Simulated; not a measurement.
# GaAs: geometry relaxation (part 1 of 2)

The run: geometry relaxation of GaAs (4 atoms in the cell). Method and program: DFT, PBE, PAW with the program's default frozen-core files, scalar-relativistic, no spin polarisation.

The structure was built on a prototype by a generator; it need not be a known phase. Its volume is 0.93 times that of the source entry. It belongs to a series of runs on one base structure; here: NiAs relaxed under pressure, PAW files. Figures and captions count atoms from 1; the log counts them from 0 in places.

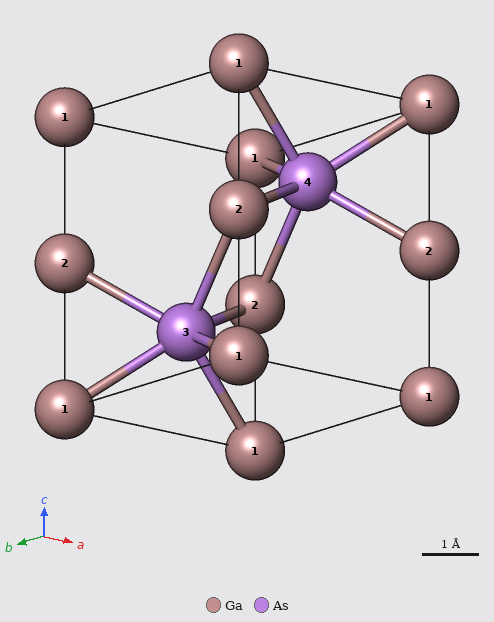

**Figure 1.** The input geometry (ball-and-stick view of the cell of the calculation, seen at an oblique angle; atoms are numbered from 1 in the order of the input). Near neighbours in the crystal (not all of them lie inside the picture): Ga has 6 As at 2.63 Å; As has 6 Ga at 2.63 Å.

**Input file**
```yaml
crystal:
  lattice:
    - [3.7865735114, 0.0, 0.0]
    - [-1.8932867557, 3.2792688541, 0.0]
    - [0.0, 0.0, 5.8691889426]
  atoms:
    - { symbol: Ga, position: [0.0, 0.0, 0.0] }
    - { symbol: Ga, position: [0.0, 0.0, 0.5] }
    - { symbol: As, position: [0.3333333333, 0.6666666667, 0.25] }
    - { symbol: As, position: [0.6666666667, 0.3333333333, 0.75] }
kpoints:
  mp_grid: { grid: [10, 10, 6] }
scf:
  occupations: { method: fermi_dirac, width: 0.05 }
hamiltonian:
  xc: pbe
  pseudopotentials: { kind: paw }
output:
  forces: true
  stress: true
  eigenvalues: true
relax:
  f_tol: 0.005
  max_steps: 40
  cell: { p_target: 6.1, stress_tol: 0.03 }
```

Run as:
```bash
dft run input.yaml --threads 1 --pin off --max-ram 3584MiB --backend cpu --events-out ev --progress --plain --runs-dir out
```

**The program's output**
```
Engine: dft, aarch64-unknown-linux-gnu
Pseudopotentials: kind: paw
Pseudopotential: Ga, paw, valence charge 13, recommended cutoff 420 eV (normal), Ga.paw
Pseudopotential: As, paw, valence charge 15, recommended cutoff 420 eV (normal), As.paw
Functional definition: PBE
  parameter kappa = 0.804
  parameter beta = 0.06672455060314922
  exchange = pbe_x(kappa = kappa, mu = beta*pi^2/3)
  correlation = pbe_c(beta = beta)
Crystal: 4 atoms, lattice volume = 72.879 Å³
Basis set: ecut = 420 eV, 1435 PW (Γ), exchange–correlation on 54×54×80 points (8 copies of the dense FFT grid, shifted against one another)
Bands: 34, of which v1, the nominal top of the filled ones, is band 28 counted from 1 (27 counted from 0)
Symmetry: 24 space group operations
Space group: P63/mmc (ITA 194), of the structure as read, at distance tolerance 4.2e-5 Å
k-points: 56 of 600
Non-local potential: Ga, projectors of the file, l = 0: 2, l = 1: 2, l = 2: 3, l = 3: 1
Non-local potential: As, projectors of the file, l = 0: 2, l = 1: 2, l = 2: 3, l = 3: 1
PAW form: soft (Blöchl's): semilocal exchange-correlation on the pseudo side does not see the compensation charge
PAW one-centre angular grid: Ga, 590 points (default); XC on 64 Gauss nodes
PAW one-centre angular grid: As, 590 points (default); XC on 64 Gauss nodes
Initial density: superposition of atomic densities (neutral atoms: chi_scale 0, normalization atom), corrected by the library's trained network
Initial wavefunctions: pseudopotential atomic-orbital guess
Functional: x = pbe(κ = 0.804, μ = 0.2195149727645171), c = pbe(β = 0.06672455060314922)
SCF iter   1: F=—  HF=-17278.106895 eV  |F-HF|=—  |Δ(HF+E_count)|=         —  Δρ=2.12e-3  dr2=4.55e-3  ethr=1.77e-3  ⟨swp⟩=5.8  Hψ=7254  notcnv=0  defer=3
preconditioner: auto → Kerker (q_TF=auto, 2.611 Å⁻¹)  [metal: Δε(μ)=0.024 eV  Ē_g=14.706 eV  σ=0.050 eV  W_gap=0.12  n_scr=22 (ndim 8)  ℏωp=26.1 eV  f_vac=0.005  D(μ)=1.55/eV (n_scr^D=8)]
SCF iter   2: F=—  HF=-17278.105031 eV  |F-HF|=—  |Δ(HF+E_count)|=   1.86e-3  Δρ=1.35e-3  dr2=1.55e-3  ethr=8.13e-6  ⟨swp⟩=2.0  Hψ=3000  notcnv=0  defer=13
SCF iter   3: F=—  HF=-17278.105203 eV  |F-HF|=—  |Δ(HF+E_count)|=   1.72e-4  Δρ=8.36e-4  dr2=4.03e-4  ethr=2.77e-6  ⟨swp⟩=2.0  Hψ=2852  notcnv=0  defer=17
SCF iter   4: F=—  HF=-17278.104845 eV  |F-HF|=—  |Δ(HF+E_count)|=   3.58e-4  Δρ=3.08e-4  dr2=3.24e-5  ethr=7.20e-7  ⟨swp⟩=2.0  Hψ=2852  notcnv=0  defer=17
SCF iter   5: F=—  HF=-17278.104819 eV  |F-HF|=—  |Δ(HF+E_count)|=   2.57e-5  Δρ=4.70e-5  dr2=1.37e-6  ethr=5.78e-8  ⟨swp⟩=2.0  Hψ=3412  notcnv=0  defer=17
SCF iter   6: F=—  HF=-17278.104818 eV  |F-HF|=—  |Δ(HF+E_count)|=   5.58e-7  Δρ=2.15e-5  dr2=2.44e-7  ethr=2.45e-9  ⟨swp⟩=2.0  Hψ=3413  notcnv=0  defer=17
SCF iter   7: F=-17278.104818 eV  HF=-17278.104818 eV  |F-HF|=4.40e-10  |Δ(HF+E_count)|=   8.29e-8  Δρ=7.09e-6  dr2=4.20e-8  ethr=1.79e-10  ⟨swp⟩=7.6  Hψ=8071  notcnv=0
SCF 1 converged in 7 iterations: F = -17278.104818 eV  dr2 = 4.20e-8
  greatest PAW one-centre occupation: 0.999 electrons in one spin orbital (limit 2), on the As atom at site 3 (counted from 0), in its partial waves of l = 2
relax step   1: F+E_penalty+E_count = -17278.10481821 eV  Δ(F+E_penalty+E_count) = +0.000e0 eV  max|allowed force component| = 1.619e-17 eV/Å  Δτ_max = 0.0000 Å  P = +7.796 GPa  Ω = 72.879 Å³  (7 SCF iters, dr2 threshold 1.00e-7 eV, accepted)
Crystal: 4 atoms, lattice volume = 74.218 Å³
Basis set: ecut = 420 eV, 1449 PW (Γ), exchange–correlation on 54×54×80 points (8 copies of the dense FFT grid, shifted against one another)
Initial density: handed on by an earlier stage of this run
Initial wavefunctions: those handed on with the density
iter 1 solved again at ethr=7.13e-6 eV; its pass at ethr=3.10e-3 eV (dr2=3.99e-3 eV) is discarded
SCF iter   1: F=—  HF=-17278.234685 eV  |F-HF|=—  |Δ(HF+E_count)|=         —  Δρ=2.69e-3  dr2=3.84e-3  ethr=7.13e-6  ⟨swp⟩=2.0  Hψ=11605  notcnv=0
preconditioner: auto → Kerker (q_TF=auto, 2.603 Å⁻¹)  [metal: Δε(μ)=0.105 eV  Ē_g=14.582 eV  σ=0.050 eV  W_gap=0.48  n_scr=22 (ndim 8)  ℏωp=25.9 eV  f_vac=0.001  D(μ)=0.91/eV (n_scr^D=2)]
SCF iter   2: F=—  HF=-17278.234799 eV  |F-HF|=—  |Δ(HF+E_count)|=   1.14e-4  Δρ=1.74e-3  dr2=1.89e-3  ethr=6.86e-6  ⟨swp⟩=1.0  Hψ=1904  notcnv=0
SCF iter   3: F=—  HF=-17278.234955 eV  |F-HF|=—  |Δ(HF+E_count)|=   1.56e-4  Δρ=4.01e-4  dr2=1.40e-4  ethr=3.37e-6  ⟨swp⟩=2.4  Hψ=2793  notcnv=0
SCF iter   4: F=—  HF=-17278.234912 eV  |F-HF|=—  |Δ(HF+E_count)|=   4.31e-5  Δρ=2.47e-4  dr2=4.76e-5  ethr=2.49e-7  ⟨swp⟩=2.0  Hψ=2798  notcnv=0
SCF iter   5: F=—  HF=-17278.234933 eV  |F-HF|=—  |Δ(HF+E_count)|=   2.10e-5  Δρ=5.62e-5  dr2=3.16e-6  ethr=8.50e-8  ⟨swp⟩=2.0  Hψ=2867  notcnv=0
SCF iter   6: F=—  HF=-17278.234935 eV  |F-HF|=—  |Δ(HF+E_count)|=   1.55e-6  Δρ=2.57e-5  dr2=3.81e-7  ethr=7.14e-10  ⟨swp⟩=3.3  Hψ=9001  notcnv=0
SCF iter   7: F=-17278.234935 eV  HF=-17278.234935 eV  |F-HF|=5.06e-8  |Δ(HF+E_count)|=   1.80e-7  Δρ=8.85e-6  dr2=4.04e-8  ethr=6.81e-10  ⟨swp⟩=5.2  Hψ=8118  notcnv=0
SCF 2 converged in 7 iterations: F = -17278.234935 eV  dr2 = 4.04e-8
relax step   2: F+E_penalty+E_count = -17278.23493484 eV  Δ(F+E_penalty+E_count) = -1.301e-1 eV  max|allowed force component| = 2.891e-17 eV/Å  Δτ_max = 0.0000 Å  P = +5.366 GPa  Ω = 74.218 Å³  energy of the carried Pulay correction = -4.167e-4 eV  (7 SCF iters, dr2 threshold 4.00e-7 eV, accepted)
Crystal: 4 atoms, lattice volume = 73.560 Å³
iter 1 solved again at ethr=1.36e-6 eV; its pass at ethr=3.10e-3 eV (dr2=7.61e-4 eV) is discarded
SCF iter   1: F=—  HF=-17278.220380 eV  |F-HF|=—  |Δ(HF+E_count)|=         —  Δρ=1.26e-3  dr2=7.42e-4  ethr=1.36e-6  ⟨swp⟩=2.2  Hψ=11177  notcnv=0
preconditioner: auto → Kerker (q_TF=auto, 2.607 Å⁻¹)  [metal: Δε(μ)=0.031 eV  Ē_g=14.623 eV  σ=0.050 eV  W_gap=0.15  n_scr=22 (ndim 8)  ℏωp=26.0 eV  f_vac=0.000  D(μ)=1.13/eV (n_scr^D=2)]
SCF iter   2: F=—  HF=-17278.220395 eV  |F-HF|=—  |Δ(HF+E_count)|=   1.56e-5  Δρ=7.92e-4  dr2=3.09e-4  ethr=1.33e-6  ⟨swp⟩=1.0  Hψ=1904  notcnv=0
SCF iter   3: F=—  HF=-17278.220430 eV  |F-HF|=—  |Δ(HF+E_count)|=   3.45e-5  Δρ=1.28e-4  dr2=9.92e-6  ethr=5.53e-7  ⟨swp⟩=2.6  Hψ=2848  notcnv=0
SCF iter   4: F=—  HF=-17278.220427 eV  |F-HF|=—  |Δ(HF+E_count)|=   3.18e-6  Δρ=6.47e-5  dr2=3.42e-6  ethr=1.77e-8  ⟨swp⟩=2.0  Hψ=3476  notcnv=0
SCF iter   5: F=—  HF=-17278.220427 eV  |F-HF|=—  |Δ(HF+E_count)|=   6.01e-7  Δρ=2.09e-5  dr2=5.58e-7  ethr=6.11e-9  ⟨swp⟩=2.0  Hψ=2898  notcnv=0
SCF iter   6: F=-17278.220427 eV  HF=-17278.220427 eV  |F-HF|=4.29e-8  |Δ(HF+E_count)|=   1.87e-8  Δρ=1.11e-5  dr2=9.29e-8  ethr=7.14e-10  ⟨swp⟩=5.9  Hψ=8425  notcnv=0
SCF 3 converged in 6 iterations: F = -17278.220427 eV  dr2 = 9.29e-8
relax step   3: F+E_penalty+E_count = -17278.22042721 eV  Δ(F+E_penalty+E_count) = +1.451e-2 eV  max|allowed force component| = 1.850e-17 eV/Å  Δτ_max = 0.0000 Å  P = +5.971 GPa  Ω = 73.560 Å³  energy of the carried Pulay correction = -2.505e-4 eV  (6 SCF iters, dr2 threshold 4.00e-7 eV, accepted)
Crystal: 4 atoms, lattice volume = 73.401 Å³
iter 1 solved again at ethr=6.74e-8 eV; its pass at ethr=3.10e-3 eV (dr2=3.77e-5 eV) is discarded
SCF iter   1: F=—  HF=-17278.214511 eV  |F-HF|=—  |Δ(HF+E_count)|=         —  Δρ=2.61e-4  dr2=3.32e-5  ethr=6.74e-8  ⟨swp⟩=3.0  Hψ=10530  notcnv=0
preconditioner: auto → Kerker (q_TF=auto, 2.608 Å⁻¹)  [metal: Δε(μ)=0.025 eV  Ē_g=14.633 eV  σ=0.050 eV  W_gap=0.12  n_scr=22 (ndim 8)  ℏωp=26.0 eV  f_vac=0.000  D(μ)=1.20/eV (n_scr^D=2)]
SCF iter   2: F=—  HF=-17278.214521 eV  |F-HF|=—  |Δ(HF+E_count)|=   9.59e-6  Δρ=1.68e-4  dr2=1.67e-5  ethr=5.92e-8  ⟨swp⟩=1.0  Hψ=1904  notcnv=0
SCF iter   3: F=—  HF=-17278.214522 eV  |F-HF|=—  |Δ(HF+E_count)|=   1.09e-6  Δρ=2.87e-5  dr2=5.91e-7  ethr=2.98e-8  ⟨swp⟩=2.2  Hψ=2303  notcnv=0
SCF iter   4: F=—  HF=-17278.214522 eV  |F-HF|=—  |Δ(HF+E_count)|=   1.04e-7  Δρ=2.03e-5  dr2=2.57e-7  ethr=2.70e-10  ⟨swp⟩=6.1  Hψ=9597  notcnv=0
SCF iter   5: F=-17278.214522 eV  HF=-17278.214522 eV  |F-HF|=3.89e-9  |Δ(HF+E_count)|=   7.68e-8  Δρ=7.62e-6  dr2=4.46e-8  ethr=2.70e-10  ⟨swp⟩=5.4  Hψ=7828  notcnv=0
SCF 4 converged in 5 iterations: F = -17278.214522 eV  dr2 = 4.46e-8
relax step   4: F+E_penalty+E_count = -17278.21452166 eV  Δ(F+E_penalty+E_count) = +5.906e-3 eV  max|allowed force component| = 7.112e-17 eV/Å  Δτ_max = 0.0000 Å  P = +6.133 GPa  Ω = 73.401 Å³  energy of the carried Pulay correction = -2.104e-4 eV  (5 SCF iters, dr2 threshold 1.51e-7 eV, accepted)
Crystal: 4 atoms, lattice volume = 73.429 Å³
iter 1 solved again at ethr=1.13e-8 eV; its pass at ethr=3.10e-3 eV (dr2=6.35e-6 eV) is discarded
SCF iter   1: F=—  HF=-17278.215729 eV  |F-HF|=—  |Δ(HF+E_count)|=         —  Δρ=1.12e-4  dr2=5.58e-6  ethr=1.13e-8  ⟨swp⟩=3.0  Hψ=10538  notcnv=0
preconditioner: auto → Kerker (q_TF=auto, 2.608 Å⁻¹)  [metal: Δε(μ)=0.019 eV  Ē_g=14.634 eV  σ=0.050 eV  W_gap=0.09  n_scr=22 (ndim 8)  ℏωp=26.0 eV  f_vac=0.000  D(μ)=1.17/eV (n_scr^D=2)]
SCF iter   2: F=—  HF=-17278.215735 eV  |F-HF|=—  |Δ(HF+E_count)|=   6.34e-6  Δρ=7.18e-5  dr2=2.72e-6  ethr=9.96e-9  ⟨swp⟩=1.0  Hψ=1904  notcnv=0
SCF iter   3: F=—  HF=-17278.215735 eV  |F-HF|=—  |Δ(HF+E_count)|=   1.94e-7  Δρ=1.10e-5  dr2=9.24e-8  ethr=4.86e-9  ⟨swp⟩=2.0  Hψ=2112  notcnv=0
SCF iter   4: F=-17278.215735 eV  HF=-17278.215735 eV  |F-HF|=3.55e-8  |Δ(HF+E_count)|=   3.12e-8  Δρ=6.17e-6  dr2=2.83e-8  ethr=1.17e-10  ⟨swp⟩=5.3  Hψ=7962  notcnv=0
SCF 5 converged in 4 iterations: F = -17278.215735 eV  dr2 = 2.83e-8
relax step   5: F+E_penalty+E_count = -17278.21573503 eV  Δ(F+E_penalty+E_count) = -1.213e-3 eV  max|allowed force component| = 5.493e-17 eV/Å  Δτ_max = 0.0000 Å  P = +6.113 GPa  Ω = 73.429 Å³  energy of the carried Pulay correction = -2.165e-4 eV  (4 SCF iters, dr2 threshold 6.54e-8 eV, accepted)
Basis set: ecut = 420 eV, 1449 PW (Γ), exchange–correlation on 50×50×90 points (8 copies of the dense FFT grid, shifted against one another)
Initial wavefunctions: pseudopotential atomic-orbital guess (no wavefunctions were taken with the density)
iter 1 solved again at ethr=2.31e-7 eV; its pass at ethr=3.10e-3 eV (dr2=1.29e-4 eV) is discarded
SCF iter   1: F=—  HF=-17278.214543 eV  |F-HF|=—  |Δ(HF+E_count)|=         —  Δρ=7.01e-4  dr2=8.09e-6  ethr=2.31e-7  ⟨swp⟩=2.6  Hψ=11034  notcnv=0
SCF iter   2: F=—  HF=-17278.215808 eV  |F-HF|=—  |Δ(HF+E_count)|=   1.27e-3  Δρ=3.57e-4  dr2=2.16e-6  ethr=1.44e-8  ⟨swp⟩=2.1  Hψ=2772  notcnv=0
SCF iter   3: F=—  HF=-17278.216243 eV  |F-HF|=—  |Δ(HF+E_count)|=   4.34e-4  Δρ=2.64e-5  dr2=4.73e-8  ethr=3.86e-9  ⟨swp⟩=2.0  Hψ=2464  notcnv=0
SCF iter   4: F=—  HF=-17278.216245 eV  |F-HF|=—  |Δ(HF+E_count)|=   1.91e-6  Δρ=2.38e-6  dr2=2.64e-9  ethr=8.45e-11  ⟨swp⟩=2.0  Hψ=3466  notcnv=0
SCF iter   5: F=—  HF=-17278.216245 eV  |F-HF|=—  |Δ(HF+E_count)|=   1.65e-9  Δρ=9.91e-7  dr2=5.91e-10  ethr=4.71e-12  ⟨swp⟩=2.0  Hψ=3437  notcnv=0
SCF iter   6: F=—  HF=-17278.216245 eV  |F-HF|=—  |Δ(HF+E_count)|=  6.15e-10  Δρ=4.56e-7  dr2=1.36e-10  ethr=1.06e-12  ⟨swp⟩=2.0  Hψ=3448  notcnv=0
SCF iter   7: F=—  HF=-17278.216245 eV  |F-HF|=—  |Δ(HF+E_count)|=  7.64e-11  Δρ=1.64e-7  dr2=1.73e-11  ethr=1.00e-12  ⟨swp⟩=1.1  Hψ=1913  notcnv=0
SCF iter   8: F=-17278.216245 eV  HF=-17278.216245 eV  |F-HF|=3.64e-12  |Δ(HF+E_count)|=  2.55e-11  Δρ=4.97e-8  dr2=2.08e-12  ethr=1.00e-12  ⟨swp⟩=5.0  Hψ=8305  notcnv=0
SCF 6 converged in 8 iterations: F = -17278.216245 eV  dr2 = 2.08e-12
relax step   6: F+E_penalty+E_count = -17278.21624465 eV  Δ(F+E_penalty+E_count) = -5.096e-4 eV  max|allowed force component| = 5.493e-17 eV/Å  Δτ_max = 0.0000 Å  P = +6.127 GPa  Ω = 73.429 Å³  stress off target by 3.92e-2 GPa  SCF on the basis re-selected at this cell (its energy is not comparable with the rows above)  (8 SCF iters)
basis re-selected at this cell: Δ(F+E_penalty+E_count) = -5.096e-4 eV, ΔP = +0.014 GPa vs the last step (what re-selecting the basis moved, of the pressure what is left beyond the Pulay correction that the steps carried, after the strain that the cell walked since its last selection, with what the two solves' SCF thresholds leave and, on support functions, any second-order correction that the steps lacked; it is no measure of the basis error at this ecutwfc). The dense FFT grid was sized anew with the basis: this SCF ran on 25×25×45 points, the steps before it on 27×27×40, so part of this shift can come from that change (see relax.cell in the input reference). This SCF's stress stands 3.92e-2 GPa from its target on what of the cell is left free (relax.cell.stress_tol is 3.00e-2 GPa) and its largest allowed force component is 5.49e-17 eV/Å (relax.f_tol is 5.00e-3 eV/Å): not within both, so this SCF does not close the relaxation
Crystal: 4 atoms, lattice volume = 73.446 Å³
iter 1 solved again at ethr=2.05e-10 eV; its pass at ethr=3.10e-3 eV (dr2=1.15e-7 eV) is discarded
SCF iter   1: F=—  HF=-17278.216896 eV  |F-HF|=—  |Δ(HF+E_count)|=         —  Δρ=1.24e-5  dr2=8.91e-8  ethr=2.05e-10  ⟨swp⟩=3.1  Hψ=9476  notcnv=0
preconditioner: auto → Kerker (q_TF=auto, 2.608 Å⁻¹)  [metal: Δε(μ)=0.018 eV  Ē_g=14.632 eV  σ=0.050 eV  W_gap=0.09  n_scr=22 (ndim 8)  ℏωp=26.0 eV  f_vac=0.000  D(μ)=1.17/eV (n_scr^D=2)]
SCF iter   2: F=—  HF=-17278.216907 eV  |F-HF|=—  |Δ(HF+E_count)|=   1.06e-5  Δρ=8.11e-6  dr2=4.34e-8  ethr=1.59e-10  ⟨swp⟩=1.0  Hψ=1904  notcnv=0
SCF iter   3: F=-17278.216907 eV  HF=-17278.216907 eV  |F-HF|=1.56e-9  |Δ(HF+E_count)|=   2.76e-9  Δρ=1.64e-6  dr2=3.15e-9  ethr=6.87e-12  ⟨swp⟩=2.4  Hψ=7313  notcnv=0
SCF 7 converged in 3 iterations: F = -17278.216907 eV  dr2 = 3.15e-9
```

Cost: the run behind this (4 atoms in its input) took 54 s of wall time on one thread of Arm Neoverse V2, with a peak memory of 0.41 GiB. The host was shared with other jobs. The program was a development build.
